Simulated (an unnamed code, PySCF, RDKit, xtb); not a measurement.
# CH3Al2FGe: from the formula to a structure, part 3 of 3

Task: start from the formula CH3Al2FGe, draw up candidate structures, narrow them down in stages, and characterise the one that lies lowest at 298.15 K.

xtb, the unnamed code and PySCF; isolated molecules. The steps go on from the part before.

## (14) Density, orbitals and dipole (PBE0/def2-TZVPD)

Contents of input.yaml:

```yaml
crystal:
  periodic: [false, false, false]
  atoms:
    - {symbol: C, position_ang: [-0.079658, -2.256520, -0.487705]}
    - {symbol: Al, position_ang: [-0.682305, -0.723665, 0.472538]}
    - {symbol: Al, position_ang: [1.365535, -2.085901, -1.746265]}
    - {symbol: F, position_ang: [-1.942838, -0.926341, 1.559091]}
    - {symbol: Ge, position_ang: [-0.841562, -3.854746, -0.234173]}
    - {symbol: H, position_ang: [-0.109914, 0.736732, 0.348524]}
    - {symbol: H, position_ang: [2.053796, -0.677177, -1.981357]}
    - {symbol: H, position_ang: [1.869035, -3.360078, -2.550322]}
basis:
  gaussian: {orbitals: def2-TZVPD}
hamiltonian: {xc: pbe0}
output: {forces: true, orbitals: {seedname: orbitals}}
```

The run is started by

```bash
dft run input.yaml --threads 2 --pin off --max-ram 4350MiB --events-out events.jsonl --progress --plain --runs-dir runs
```

The log of the run (excerpt; [...] marks lines left out):

```text
Warning: RAYON_NUM_THREADS=2 ignored (pool sized by the plan → 2); use --threads N
Functional definition: PBE0
  name "PBE0"
[...]
1538 factors; their error is unknown
[...]
mean field -73500.62123980 eV, -2701.0980100521 hartree, gradient 1.3e-5 eV, S^2 0.000000; 0 other end points of the search recorded, 0 dependent functions left out
[...]
reference -73500.62128593 eV, -2701.0980117474 hartree; 38, 38 occupied and 206, 206 virtual orbitals, 1538 factors
[...]
Atom 3 at    -1.942838    -0.926341     1.559091 Å, force     0.304996     0.040692    -0.265237 eV/Å
Atom 4 at    -0.841562    -3.854746    -0.234173 Å, force     0.169118     0.343687    -0.059287 eV/Å
Atom 5 at    -0.109914     0.736732     0.348524 Å, force    -0.003293     0.018557     0.008244 eV/Å
Atom 6 at     2.053796    -0.677177    -1.981357 Å, force     0.006291     0.012396    -0.002572 eV/Å
Atom 7 at     1.869035    -3.360078    -2.550322 Å, force     0.001573    -0.019176    -0.006414 eV/Å
Dipole moment:     0.055473    -0.345086    -0.144349 e Å
```

Run time: 14 s. Hardware: 2 threads of Arm Neoverse V2, shared host; peak memory 0.84 GiB.

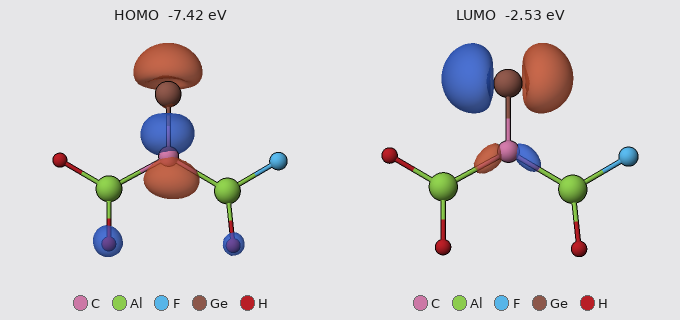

Frontier orbitals of this run, surfaces at ±0.2 Å^-3/2.

## (15) Frequencies after a tight-binding relaxation (GFN2-xTB)

Contents of start.xyz:

```xyz
8
c031ar
C     -0.079658    -2.256520    -0.487705
Al    -0.682305    -0.723665     0.472538
Al     1.365535    -2.085901    -1.746265
F     -1.942838    -0.926341     1.559091
Ge    -0.841562    -3.854746    -0.234173
H     -0.109914     0.736732     0.348524
H      2.053796    -0.677177    -1.981357
H      1.869035    -3.360078    -2.550322
```

The run is started by

```bash
xtb start.xyz --gfn 2 --ohess tight
```

The log of the run (excerpt; [...] marks lines left out):

```text
[...]
         ::                     SUMMARY                     ::
         :::::::::::::::::::::::::::::::::::::::::::::::::::::
         :: total energy             -12.518483996010 Eh    ::
         :: gradient norm              0.000142661907 Eh/a0 ::
         :: HOMO-LUMO gap              2.648460545571 eV    ::
         ::.................................................::
         :: SCC energy               -12.595411850803 Eh    ::
         :: -> isotropic ES            0.051971687076 Eh    ::
         :: -> anisotropic ES          0.008057954511 Eh    ::
         :: -> anisotropic XC         -0.011145699204 Eh    ::
         :: -> dispersion             -0.006186548628 Eh    ::
         :: repulsion energy           0.076927854793 Eh    ::
         :: add. restraining           0.000000000000 Eh    ::
         :: total charge               0.000000000000 e     ::
         :::::::::::::::::::::::::::::::::::::::::::::::::::::
[...]
          | TOTAL ENERGY              -12.518483996017 Eh   |
          | TOTAL ENTHALPY            -12.482929501328 Eh   |
          | TOTAL FREE ENERGY         -12.528055994154 Eh   |
          | GRADIENT NORM               0.000141707971 Eh/α |
[...]
```

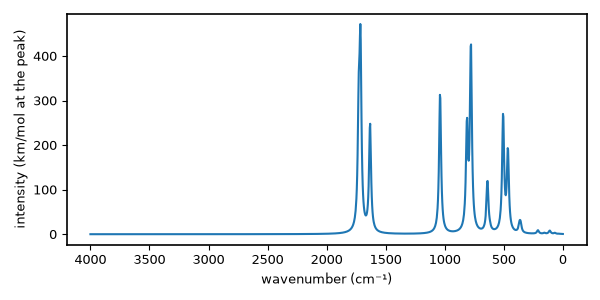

Harmonic infrared spectrum, unscaled, lines broadened by 10 cm⁻¹.

## (16) Electronic excitations (TD-PBE0/def2-SVPD)

An in-house driver calls PySCF's response routines at TD-PBE0/def2-SVPD; it has no typed input.

The log of the run:

```text
coarse grid: 38016 points
cycle   1  E = -2700.3417089433  dE = -4.680e-01  |g| = 8.709e-01  |ddm| = 3.346e+00
cycle   2  E = -2699.6004264266  dE =  7.413e-01  |g| = 1.769e+00  |ddm| = 2.443e+00
cycle   3  E = -2700.4858536128  dE = -8.854e-01  |g| = 2.637e-01  |ddm| = 1.875e+00
cycle   4  E = -2700.5079558691  dE = -2.210e-02  |g| = 1.433e-01  |ddm| = 4.603e-01
cycle   5  E = -2700.5124819988  dE = -4.526e-03  |g| = 3.230e-02  |ddm| = 1.318e-01
cycle   6  E = -2700.5127632538  dE = -2.813e-04  |g| = 6.477e-03  |ddm| = 4.723e-02
cycle   7  E = -2700.5127769954  dE = -1.374e-05  |g| = 2.160e-03  |ddm| = 1.045e-02
cycle   8  E = -2700.5127780495  dE = -1.054e-06  |g| = 6.212e-04  |ddm| = 3.357e-03
final grid: 75752 points
cycle   9  E = -2700.5127341886  dE =  2.314e-07  |g| = 1.131e-03  |ddm| = 2.648e-03
cycle  10  E = -2700.5127326736  dE =  1.515e-06  |g| = 2.448e-03  |ddm| = 3.423e-03
cycle  11  E = -2700.5127345696  dE = -1.896e-06  |g| = 2.133e-04  |ddm| = 2.460e-03
cycle  12  E = -2700.5127345759  dE = -6.309e-09  |g| = 1.983e-05  |ddm| = 2.101e-04
cycle  13  E = -2700.5127345760  dE = -8.822e-11  |g| = 9.662e-06  |ddm| = 2.693e-05
converged SCF energy = -2700.5127345760

Static polarisability (au): isotropic 100.797, principal 74.074 102.257 126.060

Singlet excitations
state   eV       nm        f      main configurations
  1   3.4043    364.2   0.00000   H-1->L 0.99
  2   3.6333    341.2   0.00663   H->L 0.98
  3   3.8354    323.3   0.01962   H->L+1 0.99
  4   4.1154    301.3   0.04395   H-1->L+1 0.66, H-2->L 0.26
  5   4.6521    266.5   0.00088   H-2->L+1 0.92
  6   4.8634    254.9   0.02338   H-2->L 0.65, H-3->L 0.15, H-1->L+1 0.14
  7   5.1027    243.0   0.00118   H->L+2 0.61, H-3->L+1 0.34
  8   5.2640    235.5   0.00001   H-3->L+1 0.55, H->L+2 0.38

Triplet excitations (Tamm-Dancoff, eV): 2.7186 3.0081 3.0797
```

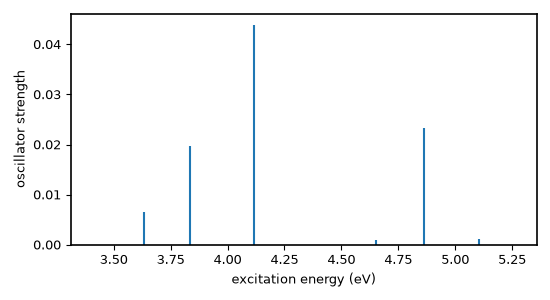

Vertical excitations as sticks.

The roots found:

```
excited state  energy (eV)  strength
            1        3.404    0.0000
            2        3.633    0.0066
            3        3.835    0.0196
            4        4.115    0.0440
            5        4.652    0.0009
            6        4.863    0.0234
            7        5.103    0.0012
            8        5.264    0.0000
```

## (17) NMR shieldings (GIAO PBE0/pcSseg-1)

An in-house driver calls PySCF's response routines at GIAO PBE0/pcSseg-1; it has no typed input.

The log of the run:

```text
coarse grid: 38016 points
cycle   1  E = -2700.5717143092  dE = -5.062e-01  |g| = 1.180e+00  |ddm| = 2.972e+00
cycle   2  E = -2699.7266228284  dE =  8.451e-01  |g| = 2.036e+00  |ddm| = 2.255e+00
cycle   3  E = -2700.7092810954  dE = -9.827e-01  |g| = 4.228e-01  |ddm| = 2.037e+00
cycle   4  E = -2700.7682018375  dE = -5.892e-02  |g| = 1.757e-01  |ddm| = 6.507e-01
cycle   5  E = -2700.7743395839  dE = -6.138e-03  |g| = 5.898e-02  |ddm| = 1.428e-01
cycle   6  E = -2700.7749358241  dE = -5.962e-04  |g| = 6.943e-03  |ddm| = 4.583e-02
cycle   7  E = -2700.7749482931  dE = -1.247e-05  |g| = 1.661e-03  |ddm| = 7.394e-03
cycle   8  E = -2700.7749489193  dE = -6.262e-07  |g| = 8.018e-04  |ddm| = 1.969e-03
final grid: 75752 points
cycle   9  E = -2700.7749285044  dE =  2.938e-08  |g| = 1.075e-03  |ddm| = 1.874e-03
cycle  10  E = -2700.7749282512  dE =  2.532e-07  |g| = 1.599e-03  |ddm| = 2.500e-03
cycle  11  E = -2700.7749286874  dE = -4.362e-07  |g| = 2.900e-04  |ddm| = 1.529e-03
cycle  12  E = -2700.7749287115  dE = -2.414e-08  |g| = 2.632e-05  |ddm| = 2.499e-04
cycle  13  E = -2700.7749287117  dE = -2.369e-10  |g| = 8.950e-06  |ddm| = 3.909e-05
converged SCF energy = -2700.7749287117

GIAO shielding tensors (ppm)
atom      isotropic    diamagn.    paramagn.     s11        s22        s33       span
  0 C      -15.057     267.836    -282.894   -191.333    -62.276    208.437    399.769
  1 Al     395.557     795.528    -399.971    336.152    372.362    478.156    142.005
  2 Al     334.321     794.977    -460.656    249.985    292.292    460.686    210.701
  3 F      308.777     470.742    -161.966    221.582    318.500    386.248    164.666
  4 Ge      52.658    2754.644   -2701.985  -1390.388   -620.781   2169.143   3559.531
  5 H       26.676      29.338      -2.662     23.099     24.381     32.548      9.449
  6 H       26.405      28.301      -1.896     24.389     24.481     30.345      5.956
  7 H       25.919      27.300      -1.382     23.978     24.068     29.710      5.732
```

Isotropic shieldings (absolute, not shifts):

```
atoms  shielding (ppm)
   C1            -15.1
  Al2            395.6
  Al3            334.3
   F4            308.8
  Ge5             52.7
   H6            26.68
   H7            26.40
   H8            25.92
```

## (18) The cation at the same geometry (PBE0/def2-TZVPD)

Contents of input.yaml:

```yaml
crystal:
  periodic: [false, false, false]
  atoms:
    - symbol: C
      position_ang: [-0.079658, -2.256520, -0.487705]
    - symbol: Al
      position_ang: [-0.682305, -0.723665, 0.472538]
    - symbol: Al
      position_ang: [1.365535, -2.085901, -1.746265]
    - symbol: F
      position_ang: [-1.942838, -0.926341, 1.559091]
    - symbol: Ge
      position_ang: [-0.841562, -3.854746, -0.234173]
    - symbol: H
      position_ang: [-0.109914, 0.736732, 0.348524]
    - symbol: H
      position_ang: [2.053796, -0.677177, -1.981357]
    - symbol: H
      position_ang: [1.869035, -3.360078, -2.550322]
basis:
  gaussian:
    orbitals: def2-TZVPD
total_charge: 1
magnetization:
  spin_polarized: true
  initial_magnetization: 1
hamiltonian:
  xc: {name: PBE0}
```

The run is started by

```bash
dft run input.yaml --threads 2 --pin off --max-ram 4350MiB --events-out events.jsonl --progress --plain --runs-dir runs
```

The log of the run (excerpt; [...] marks lines left out):

```text
Warning: RAYON_NUM_THREADS=2 ignored (pool sized by the plan → 2); use --threads N
Functional definition: PBE0
  name "PBE0"
[...]
1538 factors; their error is unknown
[...]
mean field -73491.44820881 eV, -2700.7609073812 hartree, gradient 5.1e-6 eV, S^2 0.767125; 4 other end points of the search recorded, 0 dependent functions left out
reference -73491.44825210 eV, -2700.7609089720 hartree; 38, 37 occupied and 206, 207 virtual orbitals, 1538 factors
Total energy: -73491.44825210 eV, -2700.7609089720 hartree
```

It took 80 s on 2 threads of Arm Neoverse V2, shared host; peak memory 1.5 GiB.

Difference from the parent: 9.17 eV.

## (19) The anion at the same geometry (PBE0/def2-TZVPD)

Contents of input.yaml:

```yaml
basis:
  gaussian:
    orbitals: def2-TZVPD
crystal:
  periodic: [false, false, false]
  atoms:
    - {symbol: C, position_ang: [-0.079658, -2.256520, -0.487705]}
    - {symbol: Al, position_ang: [-0.682305, -0.723665, 0.472538]}
    - {symbol: Al, position_ang: [1.365535, -2.085901, -1.746265]}
    - {symbol: F, position_ang: [-1.942838, -0.926341, 1.559091]}
    - {symbol: Ge, position_ang: [-0.841562, -3.854746, -0.234173]}
    - {symbol: H, position_ang: [-0.109914, 0.736732, 0.348524]}
    - {symbol: H, position_ang: [2.053796, -0.677177, -1.981357]}
    - {symbol: H, position_ang: [1.869035, -3.360078, -2.550322]}
hamiltonian:
  xc: pbe0
scf:
  lower_state_search: "off"
total_charge: -1
magnetization:
  spin_polarized: true
  initial_magnetization: 1
```

The run is started by

```bash
dft run input.yaml --threads 2 --pin off --max-ram 4350MiB --events-out events.jsonl --progress --plain --runs-dir runs
```

The log of the run (excerpt; [...] marks lines left out):

```text
Warning: RAYON_NUM_THREADS=2 ignored (pool sized by the plan → 2); use --threads N
Functional definition: PBE0
  name "PBE0"
[...]
1538 factors; their error is unknown
[...]
mean field -73501.56271709 eV, -2701.1326087045 hartree, gradient 6.4e-6 eV, S^2 0.755558; 0 other end points of the search recorded, 0 dependent functions left out
reference -73501.56277696 eV, -2701.1326109048 hartree; 39, 38 occupied and 205, 206 virtual orbitals, 1538 factors
Total energy: -73501.56277696 eV, -2701.1326109048 hartree
Checks for a lower state left out: stability, starts, cluster_reference, orbital_swaps, neighbouring_geometries, increment
```

Wall time 20 s (2 threads of Arm Neoverse V2, shared host); peak memory 0.92 GiB.

Parent less the species with the added electron: 0.94 eV.

## (20) The triplet at the same geometry (PBE0/def2-TZVPD)

input.yaml, as its differences from that of step 19:

```diff
@@ -1,4 +1 @@
-basis:
-  gaussian:
-    orbitals: def2-TZVPD
 crystal:
@@ -14,9 +11,5 @@
     - {symbol: H, position_ang: [1.869035, -3.360078, -2.550322]}
-hamiltonian:
-  xc: pbe0
-scf:
-  lower_state_search: "off"
-total_charge: -1
-magnetization:
-  spin_polarized: true
-  initial_magnetization: 1
+basis:
+  gaussian: {orbitals: def2-TZVPD}
+magnetization: {spin_polarized: true, initial_magnetization: 2}
+hamiltonian: {xc: {name: PBE0}}
```

The run is started by

```bash
dft run input.yaml --threads 2 --pin off --max-ram 4350MiB --events-out events.jsonl --progress --plain --runs-dir runs
```

The log of the run (excerpt; [...] marks lines left out):

```text
Warning: RAYON_NUM_THREADS=2 ignored (pool sized by the plan → 2); use --threads N
Functional definition: PBE0
  name "PBE0"
[...]
1538 factors; their error is unknown
[...]
mean field -73497.94669444 eV, -2700.9997223231 hartree, gradient 1.8e-5 eV, S^2 2.010190; 6 other end points of the search recorded, 0 dependent functions left out
reference -73497.94674654 eV, -2700.9997242378 hartree; 39, 37 occupied and 205, 207 virtual orbitals, 1538 factors
Total energy: -73497.94674654 eV, -2700.9997242378 hartree
```

Run time: 63 s. Hardware: 2 threads of Arm Neoverse V2, shared host; peak memory 1.5 GiB.

It lies 2.67 eV above the singlet.

## (21) Summary of results

The summary covers parts 1 to 3.

| quantity | value |
| --- | --- |
| lowest structure found | [F][AlH][C]([AlH2])[Ge] ‡, singlet, Cs |
| next finalist | [F][AlH]1[AlH2][C]1[Ge] ‡, singlet, 2.2 kcal/mol higher in G |
| share at equilibrium, among the finalists | 96.6 % |
| funnel | 48 starts, 34 minima at GFN2-xTB, 14 screening runs, 5 rescued, 6 relaxed, 4 ranked |
| harmonic wavenumbers, lowest and highest (B3LYP-D3(BJ)/def2-SVP) | 41 and 1979 cm⁻¹ |
| rotational constants, same geometry | 0.06699, 0.05007, 0.02865 cm⁻¹ |
| dipole moment (PBE0/def2-TZVPD) | 1.82 D |
| HOMO energy (PBE0/def2-TZVPD) | -7.42 eV |
| LUMO energy (PBE0/def2-TZVPD) | -2.53 eV |
| HOMO–LUMO gap (PBE0/def2-TZVPD) | 4.89 eV |
| lowest excitation (TD-PBE0/def2-SVPD) | 3.40 eV (f = 0.000) |
| strongest of the states computed, same level | 4.12 eV (f = 0.044) |
| lowest triplet excitation, same level, Tamm-Dancoff | 2.72 eV |
| vertical ionisation energy | 9.17 eV |
| vertical electron affinity | 0.94 eV |
| vertical triplet less singlet | +2.67 eV |

`[F][AlH][C]([AlH2])[Ge]` ‡ comes out lowest. The margin, 2.2 kcal/mol, is modest. The thermal terms turn the order: in electronic energy alone `[F][Al]12[H][Ge]1[CH2][Al]2` ‡ is lowest. HF/def2-SVP and MP2/def2-SVP already put its bonding pattern lowest among the structures in one piece; B3LYP-D3(BJ)/def2-SVP favours the singlet [F][Al]12[H][Ge]1[CH2][Al]2 ‡. 4 minima inside the window were never screened. Lowest found is not proven lowest: the search is finite, and each finalist counts with one conformer. Patterns outside the rules of the enumeration were met only by chance. The lowest isomer need not be the one that is made and kept in a bottle, which depends on barriers.

‡ marks the bonded skeleton alone, with all bonds drawn single: no Lewis structure was assigned that passes a check against the bond lengths.
